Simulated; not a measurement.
# Ag(100) / 5 layers MgO / Fe(100) under bias, part 3 of 3

Aim: the current through Ag(100) / 5 layers MgO / Fe(100) against voltage, with the density solved under bias.

unnamed code; plane-wave DFT, PBE+D3(BJ), PAW files, collinear spin; relaxation of a short slab with its lowest layers held; PAW set soft_1 (the session's first sound run).

So far. Step 2 (Relaxation of a short slab): The largest force component on a free atom ends at 0.022 eV/Å, under the tolerance of 0.03, after 13 steps.

## 3. Current against voltage (continued)

Level of this step: plane-wave DFT, PBE, PAW files, collinear spin; density and current solved under bias between two reservoirs (Landauer), middle relaxed in a short slab, bulk layers laid on; PAW set soft_1.

The open channels of the leads at 0 V, zone mean by energy, zero at the Fermi level:

```csv
energy (eV),channels left up,channels_left down,channels right up,channels_right down
-0.288,0.892,0.892,2.33,1.4
-0.252,0.892,0.892,2.17,1.33
-0.216,0.892,0.892,2.12,1.23
-0.180,0.912,0.912,2.25,1.15
-0.144,0.912,0.912,2.19,1.09
-0.108,0.932,0.932,2.12,1.00
-0.072,0.932,0.932,2.12,0.975
-0.036,0.932,0.932,2.10,0.935
0.000,0.932,0.932,2.02,0.915
0.036,0.932,0.932,1.91,0.925
0.072,0.932,0.932,1.74,0.925
0.108,0.932,0.932,1.62,0.855
0.144,0.932,0.932,1.44,0.895
0.180,0.932,0.932,1.36,0.895
0.216,0.932,0.932,1.20,0.895
0.252,0.932,0.932,1.12,0.885
0.288,0.932,0.932,1.06,0.885
```

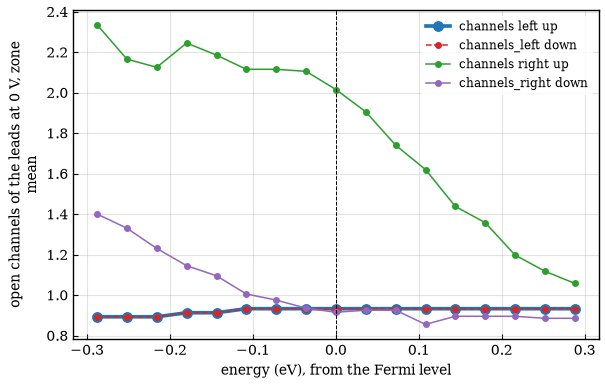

Open channels of the leads at 0 V, zone mean, plotted against energy.

Hartree potential energy less that at 0 V, planar mean against z:

```csv
z (Å),0.5 V (eV),-0.5 V (eV),1 V (eV),-1 V (eV)
0,-0.0151,0.0167,-0.0288,0.0312
10,0.237,-0.238,0.474,-0.475
20,0.237,-0.235,0.473,-0.470
30,0.235,-0.235,0.470,-0.470
40,-0.0963,0.0956,-0.193,0.191
50,-0.262,0.262,-0.525,0.524
60,-0.262,0.262,-0.525,0.524
70,-0.147,0.148,-0.293,0.297
```

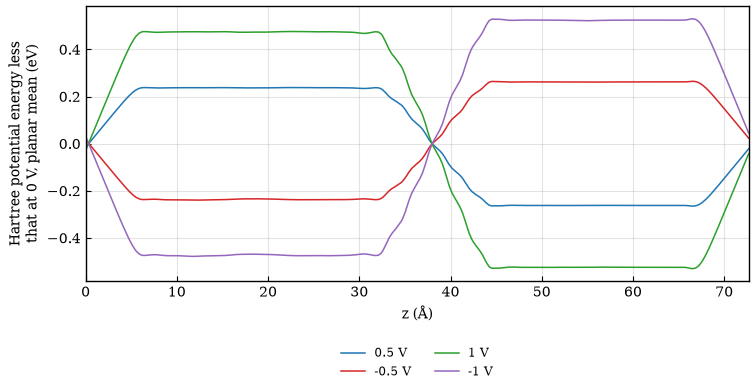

Hartree potential energy less that at 0 V, planar mean, plotted against z.

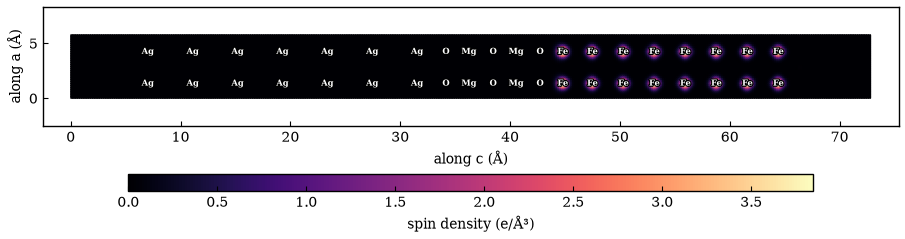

Spin density in the ca plane at fractional y = 0.000, with atoms of Ag and O and Mg and Fe within 0.2 Å of it. The map starts off the cell's origin, so that atoms lie inside it.

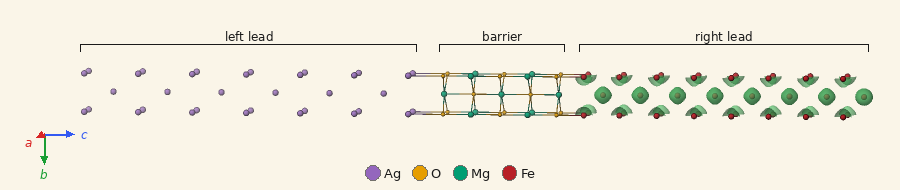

Surface of spin density = 0.68 e/Å³, which holds about 70 % of the integral of its size.

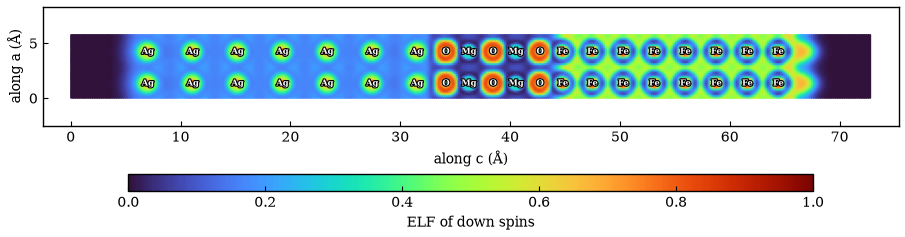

ELF of down spins in the ca plane at fractional y = 0.000, with atoms of Ag and O and Mg and Fe within 0.2 Å of it. It is the smooth field of the valence electrons, not physical close to the nuclei. The map starts off the cell's origin, so that atoms lie inside it.

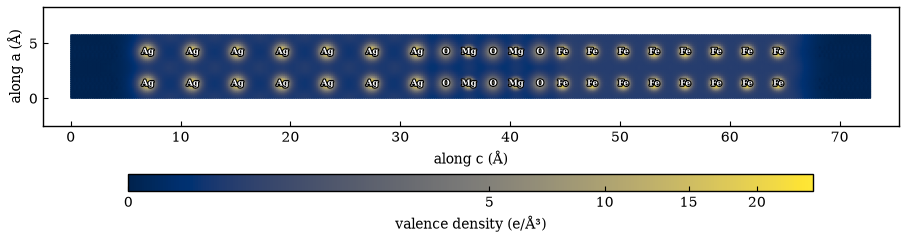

Valence density in the ca plane at fractional y = 0.000, with atoms of Ag and O and Mg and Fe within 0.2 Å of it. It is the smooth field of the valence electrons, not physical close to the nuclei. The map starts off the cell's origin, so that atoms lie inside it. The colour scale is stretched toward low values.

The biased cycles converged, and the potential of a lead differs from one period to the next by at most 68 meV, more than the few hundredths of an eV wanted.

By hand: at 1 V the transmission averages 1.4e-4 per spin between −V/2 and V/2, so I ≈ G0 T V = 7.748×10⁻⁵ S × 1.4e-4 × 1 V = 1.1e-8 A, against 1.1e-8 A from the program's sum.

## 4. Differences of the sweep

This step: plane-wave DFT, PBE, PAW files, collinear spin; density and current solved under bias between two reservoirs (Landauer), differences of the sweep; PAW set soft_1.

dI/dV by differences against bias:

```csv
bias (V),dI/dV by differences (G0 a cell)
-0.750,9.9e-5
-0.250,1.1e-4
0.250,1.3e-4
0.750,1.6e-4
```

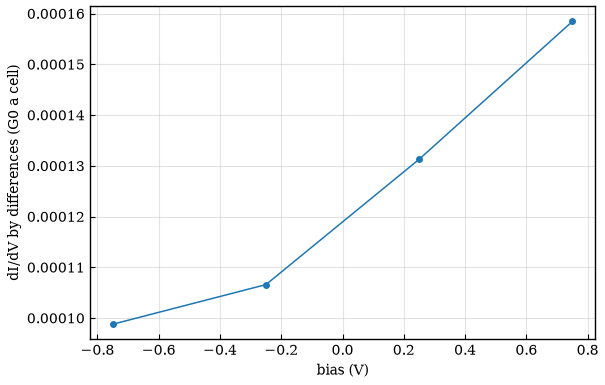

dI/dV by differences, plotted against bias.

Rectification, by row:

```csv
|V| (V),I(+V) / |I(-V)|
0.5,1.232
1,1.411
```

## 5. What came out

```json
{
  "conductance at 0 V": "1.1e11 S/m²",
  "current density at -1 V": "-9.53e10 A/m²",
  "current density at -0.5 V": "-4.95e10 A/m²",
  "current density at 0.5 V": "6.09e10 A/m²",
  "current density at 1 V": "1.34e11 A/m²",
  "voltage drop at 1 V": "0.999 V"
}
```

In words: The junction passes 1.3e11 A/m² at 1 V and has a conductance of 1.1e11 S/m² at 0 V. With 1.2e-4 G0 per surface cell the junction is in the tunnelling regime. 99.9 % of the bias falls between the cuts in the two leads at 1 V, the rest at the reservoirs. From 0.5 to 1 V in size, I/V changes by a factor of 1.1 on the positive branch (near linear) and 0.96 on the negative one (near linear). At ±1 V the current is 1.4 times larger when the lower lead has the higher Fermi level, and the half mesh gives the same sense (1.4). The leads' potential fails to repeat by up to 68 meV, more than the few hundredths of an eV wanted. On every other k-point the current differs by up to 2.4 % (at -1 V), a sign, though no proof, that the mesh serves. A semilocal functional makes the barrier's gap too small, which is expected to leave the current too high. One magnetic start was tried, and the two spins conduct in parallel without mixing. The MgO is strained by -3.0 % in plane. Fe(100) is stretched by 0.80 % in plane to fit Ag(100), at its own atomic volume.

Measured cost of this study's runs, whether or not they are used above (cutoff 420 eV), all on 4 threads of Arm Neoverse V1, shared host:

| run | level | formula | atoms | k-mesh | wall time |
| --- | --- | --- | --- | --- | --- |
| relaxation of atoms | PBE+D3(BJ), spin-polarised | Mg5Fe4Ag4O5 | 18 | 9×9×1 | 11 min |
| SCF and current under bias | PBE, spin-polarised | Mg5Fe16Ag13O5 | 39 | 7×7×1 | 2.2 h |

[Logs are printed without paths, hosts, clocks, repeated set-up lines and the standing remarks that a program may print on its own settings, such as how far it seeks lower states.]

[Hosts, paths, dates, database ids (printed as entryN), source tags and the programs' standing remarks are cut or masked in the printed files.]
